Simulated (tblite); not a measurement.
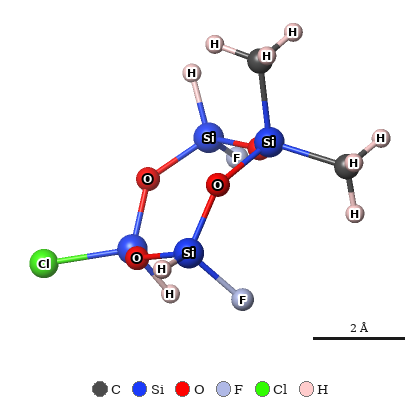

Fig. 1: The structure as given in the input (ball-and-stick view, seen at a tilt). Bond lengths as drawn: Cl–Si 2.04 Å, C–H 1.09 to 1.11 Å, C–Si 1.86 to 1.88 Å, F–Si 1.60 to 1.61 Å, H–Si 1.48 Å and O–Si 1.64 to 1.67 Å.

**Geometry relaxation, with input and output: C$_{2}$H$_{9}$ClF$_{2}$O$_{4}$Si$_{4}$ (part 1 of 2)**

The run: geometry relaxation of C$_{2}$H$_{9}$ClF$_{2}$O$_{4}$Si$_{4}$. Method and program: GFN2-xTB geometry optimisation, gas phase (tblite 0.8.0).

What the program printed
```
step      E/eV     max force
  0   -1270.52213    1.253
  1   -1270.65085    0.767
  2   -1270.73867    0.527
  3   -1270.77337    0.374
  4   -1270.79475    0.271
  5   -1270.80496    0.241
  6   -1270.82090    0.361
  7   -1270.83764    0.358
  8   -1270.85126    0.244
  9   -1270.85921    0.160
 10   -1270.86504    0.148
 11   -1270.87069    0.160
 12   -1270.87661    0.178
 13   -1270.88173    0.181
 14   -1270.88602    0.143
 15   -1270.88999    0.126
 16   -1270.89396    0.139
 17   -1270.89781    0.137
 18   -1270.90117    0.122
 19   -1270.90384    0.107
 20   -1270.90624    0.108
 21   -1270.90893    0.118
 22   -1270.91230    0.142
 23   -1270.91650    0.150
 24   -1270.92108    0.179
 25   -1270.92496    0.149
 26   -1270.92763    0.114
 27   -1270.92964    0.111
 28   -1270.93175    0.104
 29   -1270.93415    0.120
 30   -1270.93637    0.132
 31   -1270.93797    0.107
 32   -1270.93918    0.087
 33   -1270.94061    0.092
 34   -1270.94276    0.113
 35   -1270.94553    0.139
 36   -1270.94799    0.120
 37   -1270.94964    0.096
 38   -1270.95111    0.101
 39   -1270.95305    0.143
 40   -1270.95542    0.162
 41   -1270.95738    0.114
 42   -1270.95839    0.061
 43   -1270.95891    0.062
 44   -1270.95944    0.069
 45   -1270.96020    0.081
 46   -1270.96101    0.084
 47   -1270.96171    0.072
 48   -1270.96225    0.046
 49   -1270.96280    0.051
 50   -1270.96327    0.048
 51   -1270.96371    0.049
 52   -1270.96407    0.036
 53   -1270.96407    0.036
 54   -1270.96423    0.031
 55   -1270.96481    0.033
 56   -1270.96495    0.028
 57   -1270.96538    0.039
 58   -1270.96569    0.041
 59   -1270.96610    0.049
 60   -1270.96642    0.050
 61   -1270.96671    0.035
 62   -1270.96696    0.034
 63   -1270.96729    0.046
 64   -1270.96775    0.061
 65   -1270.96829    0.064
 66   -1270.96871    0.042
 67   -1270.96899    0.039
 68   -1270.96926    0.039
 69   -1270.96963    0.052
 70   -1270.97010    0.066
 71   -1270.97049    0.048
 72   -1270.97072    0.034
 73   -1270.97087    0.034
 74   -1270.97103    0.033
 75   -1270.97123    0.040
 76   -1270.97141    0.028
 77   -1270.97155    0.028
 78   -1270.97166    0.023
 79   -1270.97178    0.030
 80   -1270.97194    0.035
 81   -1270.97212    0.033
 82   -1270.97230    0.031
 83   -1270.97245    0.021
 84   -1270.97258    0.024
 85   -1270.97268    0.024
 86   -1270.97280    0.026
 87   -1270.97292    0.028
 88   -1270.97305    0.025
 89   -1270.97318    0.030
 90   -1270.97331    0.030
 91   -1270.97342    0.027
 92   -1270.97352    0.024
 93   -1270.97361    0.028
 94   -1270.97372    0.029
 95   -1270.97386    0.030
 96   -1270.97404    0.033
 97   -1270.97422    0.029
 98   -1270.97441    0.032
 99   -1270.97461    0.037
100   -1270.97484    0.044
101   -1270.97509    0.037
102   -1270.97533    0.031
103   -1270.97556    0.039
104   -1270.97582    0.040
105   -1270.97619    0.046
106   -1270.97668    0.046
107   -1270.97726    0.050
108   -1270.97783    0.044
109   -1270.97825    0.041
110   -1270.97855    0.036
111   -1270.97882    0.033
112   -1270.97911    0.039
113   -1270.97918    0.067
114   -1270.97964    0.057
115   -1270.97989    0.036
116   -1270.98025    0.032
117   -1270.98047    0.041
118   -1270.98092    0.050
119   -1270.98140    0.050
120   -1270.98167    0.049
121   -1270.98166    0.081
122   -1270.98202    0.027
123   -1270.98214    0.024
124   -1270.98238    0.034
125   -1270.98252    0.039
126   -1270.98273    0.043
127   -1270.98296    0.042
128   -1270.98321    0.030
129   -1270.98337    0.022
130   -1270.98350    0.022
131   -1270.98354    0.088
132   -1270.98378    0.041
133   -1270.98399    0.022
134   -1270.98436    0.029
135   -1270.98458    0.031
136   -1270.98480    0.023
137   -1270.98496    0.026
138   -1270.98509    0.028
139   -1270.98519    0.028
140   -1270.98530    0.027
141   -1270.98545    0.018
142   -1270.98555    0.021
143   -1270.98568    0.025
144   -1270.98580    0.022
145   -1270.98594    0.020
146   -1270.98606    0.020
147   -1270.98617    0.020
148   -1270.98628    0.025
149   -1270.98638    0.020
150   -1270.98646    0.017
151   -1270.98653    0.017
152   -1270.98661    0.020
153   -1270.98670    0.016
154   -1270.98678    0.016
155   -1270.98684    0.015
156   -1270.98689    0.015
157   -1270.98693    0.013
158   -1270.98697    0.012
159   -1270.98700    0.013
160   -1270.98702    0.012
161   -1270.98705    0.011
162   -1270.98707    0.013
163   -1270.98711    0.013
164   -1270.98714    0.016
165   -1270.98717    0.018
166   -1270.98719    0.015
167   -1270.98722    0.012
168   -1270.98725    0.014
169   -1270.98729    0.013
170   -1270.98733    0.020
171   -1270.98737    0.020
172   -1270.98743    0.018
173   -1270.98748    0.018
174   -1270.98754    0.014
175   -1270.98760    0.018
176   -1270.98766    0.026
177   -1270.98771    0.025
178   -1270.98776    0.018
179   -1270.98781    0.014
180   -1270.98786    0.015
181   -1270.98791    0.018
182   -1270.98798    0.020
183   -1270.98805    0.017
184   -1270.98813    0.017
185   -1270.98820    0.018
186   -1270.98827    0.019
187   -1270.98834    0.017
188   -1270.98842    0.019
189   -1270.98850    0.019
190   -1270.98856    0.021
191   -1270.98862    0.020
192   -1270.98866    0.012
193   -1270.98869    0.010
194   -1270.98872    0.016
195   -1270.98874    0.017
196   -1270.98875    0.009
197   -1270.98877    0.009
198   -1270.98877    0.007
199   -1270.98878    0.008
200   -1270.98878    0.005
201   -1270.98879    0.004
```

Trajectory as extended XYZ (Å, eV, eV/Å), 12 frames, from step=0 to step=201
```
22
Properties=species:S:1:pos:R:3:forces:R:3 step=0 energy=-1270.52213
C    -2.2916   -0.6651    1.3823   -0.3470   0.2770   0.6170
Si   -1.2364    0.0815    0.0168    0.8930  -0.0840   0.4070
C    -2.3729    0.8437   -1.2393   -0.4730   0.3860  -0.7400
O    -0.2246    1.2409    0.6612    0.6200   0.2180  -0.5910
Si    1.0942    2.1340    0.2583   -0.3990  -0.3700   0.7090
F     0.9522    2.5492   -1.2909    0.1080  -0.1240   0.2770
O     2.4757    1.2631    0.4319   -0.4940  -0.1970  -0.5030
Si    3.1347   -0.1177   -0.1638    0.3180  -0.3150   0.3680
Cl    4.9252   -0.3630    0.7855   -0.9540   0.1270  -0.3470
O     2.2210   -1.4398    0.2281   -0.2450   0.3830  -0.7260
Si    0.8738   -2.1970   -0.3392   -0.5880   0.8230   0.7400
F     1.2549   -2.9750   -1.6814   -0.0830   0.2840   0.0940
O    -0.3104   -1.0985   -0.6820    0.7510  -0.5990   0.2900
H    -1.6745   -1.1119    2.1608   -0.1910  -0.0150  -0.0300
H    -2.9597   -1.4292    0.9796    0.2090   0.1490   0.1260
H    -2.9267    0.1104    1.8566    0.4070  -0.5300  -0.2530
H    -1.8092    1.2900   -2.0621   -0.2350  -0.0410   0.0700
H    -2.9891    1.6300   -0.7859    0.2600  -0.2450  -0.1650
H    -3.0568    0.0961   -1.6529    0.2010   0.2400   0.0230
H     1.1579    3.3564    1.0938    0.0110  -0.8320  -0.4510
H     3.3734   -0.0205   -1.6193   -0.1920  -0.0050   0.5500
H     0.3786   -3.1585    0.6691    0.4230   0.4700  -0.4640
22
Properties=species:S:1:pos:R:3:forces:R:3 step=18 energy=-1270.90117
C    -2.2616   -0.6559    1.4464   -0.0270  -0.0170   0.0600
Si   -1.2696    0.0777    0.0175    0.0090  -0.0120   0.0130
C    -2.3559    0.8491   -1.3181   -0.0100   0.0000  -0.0390
O    -0.2473    1.2177    0.6014    0.0050   0.0300   0.0680
Si    1.0690    2.0643    0.2610    0.0370  -0.0180  -0.0320
F     0.9643    2.5222   -1.2729   -0.0280   0.0820   0.0430
O     2.4331    1.2161    0.3431   -0.0060  -0.0230   0.0130
Si    3.1463   -0.1334   -0.1990   -0.0470   0.0500  -0.0140
Cl    4.7678   -0.3562    0.9031    0.0160  -0.0050  -0.0020
O     2.2103   -1.4066    0.1394    0.0230   0.0240  -0.0730
Si    0.8426   -2.1288   -0.3111    0.0350  -0.0010   0.0080
F     1.1411   -2.8107   -1.7261   -0.0350  -0.0150   0.0620
O    -0.3599   -1.1218   -0.6285   -0.0230  -0.0270  -0.0310
H    -1.6304   -1.1018    2.2066    0.0560  -0.0060   0.0490
H    -2.9176   -1.4325    1.0698   -0.0110  -0.0570  -0.0150
H    -2.8887    0.0839    1.9255   -0.0310   0.0940   0.0720
H    -1.7757    1.2897   -2.1202    0.0630   0.0170  -0.0650
H    -2.9603    1.6361   -0.8818   -0.0230   0.0690   0.0160
H    -3.0347    0.1260   -1.7510   -0.0330  -0.0820  -0.0720
H     1.1878    3.1610    1.1818   -0.0260  -0.0340  -0.0350
H     3.3578   -0.0100   -1.6271    0.0780  -0.0210   0.0410
H     0.5711   -3.0665    0.7475   -0.0210  -0.0480  -0.0660
22
Properties=species:S:1:pos:R:3:forces:R:3 step=36 energy=-1270.94799
C    -2.2504   -0.6126    1.5539    0.0230   0.0110  -0.0380
Si   -1.3329    0.0675    0.0418    0.0650  -0.0160  -0.0380
C    -2.3131    0.8123   -1.3981    0.0110  -0.0110   0.0220
O    -0.2935    1.2079    0.6036    0.0360  -0.0200   0.0130
Si    1.0219    2.0651    0.2899   -0.0010   0.0180  -0.0260
F     0.8673    2.6847   -1.1809   -0.0200   0.0340   0.0160
O     2.3865    1.2153    0.2298   -0.0590  -0.0250   0.0380
Si    3.1617   -0.1257   -0.2369   -0.0520   0.0460  -0.0160
Cl    4.6694   -0.3598    1.0132    0.0430  -0.0350   0.1060
O     2.2064   -1.4153   -0.0580   -0.0340   0.0440  -0.0610
Si    0.8041   -2.1495   -0.3689    0.0270  -0.0230   0.0000
F     0.9835   -2.8522   -1.7937   -0.0090   0.0180   0.0350
O    -0.4435   -1.1688   -0.5720    0.0470   0.0100   0.0180
H    -1.5492   -1.0086    2.2834    0.0210   0.0260   0.0220
H    -2.9044   -1.4279    1.2636   -0.0450   0.0190  -0.0110
H    -2.8518    0.1418    2.0476   -0.0250   0.0160  -0.0050
H    -1.6443    1.2139   -2.1541    0.0560  -0.0220  -0.0110
H    -2.9321    1.6350   -1.0570   -0.0500   0.0030   0.0410
H    -2.9580    0.0867   -1.8807   -0.0210  -0.0380   0.0130
H     1.1504    3.0811    1.2990    0.0240  -0.0380  -0.0180
H     3.5959    0.0417   -1.6062   -0.0460  -0.0340  -0.0570
H     0.6157   -3.1130    0.6879    0.0100   0.0160  -0.0440
22
Properties=species:S:1:pos:R:3:forces:R:3 step=54 energy=-1270.96423
C    -2.2444   -0.5596    1.5863   -0.0170   0.0000   0.0080
Si   -1.3177    0.0535    0.0522    0.0070  -0.0070   0.0240
C    -2.2826    0.7602   -1.4143    0.0060  -0.0080   0.0190
O    -0.2894    1.2017    0.6167    0.0190  -0.0060  -0.0100
Si    1.0069    2.0882    0.3140    0.0020   0.0090  -0.0080
F     0.7992    2.8091   -1.1020    0.0110   0.0030  -0.0040
O     2.3557    1.2267    0.1632   -0.0150  -0.0080  -0.0090
Si    3.1558   -0.1111   -0.2618   -0.0030   0.0050   0.0030
Cl    4.5303   -0.3882    1.1336    0.0170   0.0000  -0.0100
O     2.2109   -1.4171   -0.2136   -0.0080   0.0100  -0.0090
Si    0.8110   -2.1808   -0.4272   -0.0030  -0.0050   0.0120
F     0.9079   -2.8964   -1.8520   -0.0010   0.0250   0.0000
O    -0.4413   -1.1948   -0.5461   -0.0010  -0.0080   0.0140
H    -1.5499   -0.9262    2.3380    0.0070   0.0020  -0.0090
H    -2.9171   -1.3736    1.3384   -0.0090  -0.0020  -0.0220
H    -2.8342    0.2267    2.0448   -0.0110   0.0230  -0.0170
H    -1.5943    1.1468   -2.1623   -0.0240   0.0030  -0.0050
H    -2.9201    1.5811   -1.1008   -0.0130  -0.0120  -0.0130
H    -2.9067    0.0116   -1.8915   -0.0060   0.0080   0.0110
H     1.1787    3.0465    1.3709    0.0050  -0.0250   0.0090
H     3.6518    0.0643   -1.6097    0.0290   0.0060   0.0100
H     0.6790   -3.1489    0.6306    0.0100  -0.0120   0.0060
22
Properties=species:S:1:pos:R:3:forces:R:3 step=73 energy=-1270.97087
C    -2.2868   -0.5325    1.5796   -0.0010   0.0020  -0.0060
Si   -1.3201    0.0536    0.0592   -0.0080  -0.0100  -0.0010
C    -2.3121    0.7369   -1.4025    0.0050  -0.0020   0.0150
O    -0.2702    1.1969    0.5886   -0.0150   0.0040   0.0160
Si    1.0327    2.0818    0.3107   -0.0030  -0.0060  -0.0030
F     0.8303    2.8395   -1.0858    0.0000   0.0130  -0.0040
O     2.3826    1.2278    0.1324    0.0140   0.0030   0.0050
Si    3.1935   -0.1094   -0.2705   -0.0050  -0.0050  -0.0020
Cl    4.5615   -0.3931    1.1329   -0.0290   0.0080  -0.0160
O     2.2264   -1.3988   -0.2300    0.0140  -0.0160  -0.0100
Si    0.8312   -2.1764   -0.4245    0.0040   0.0020  -0.0040
F     0.9054   -2.8527   -1.8700    0.0050   0.0040  -0.0060
O    -0.4454   -1.2174   -0.4893   -0.0030  -0.0080  -0.0120
H    -1.6174   -0.9050    2.3506   -0.0060   0.0130   0.0020
H    -2.9594   -1.3411    1.3117   -0.0010   0.0020   0.0010
H    -2.8853    0.2602    2.0157    0.0150   0.0150  -0.0130
H    -1.6519    1.1357   -2.1690   -0.0040  -0.0120   0.0100
H    -2.9599    1.5459   -1.0781   -0.0010  -0.0040  -0.0110
H    -2.9365   -0.0224   -1.8631    0.0190  -0.0020   0.0150
H     1.2066    3.0003    1.4016    0.0060   0.0020   0.0090
H     3.7233    0.0598   -1.6071   -0.0060   0.0000   0.0160
H     0.7410   -3.1704    0.6141    0.0010   0.0000  -0.0020
```

Cost: the GFN2-xTB geometry optimisation behind this (22 atoms in its input) took 4 s (wall time) on one thread of Intel Xeon 6975P-C. The host was shared with other jobs, which can slow a run.
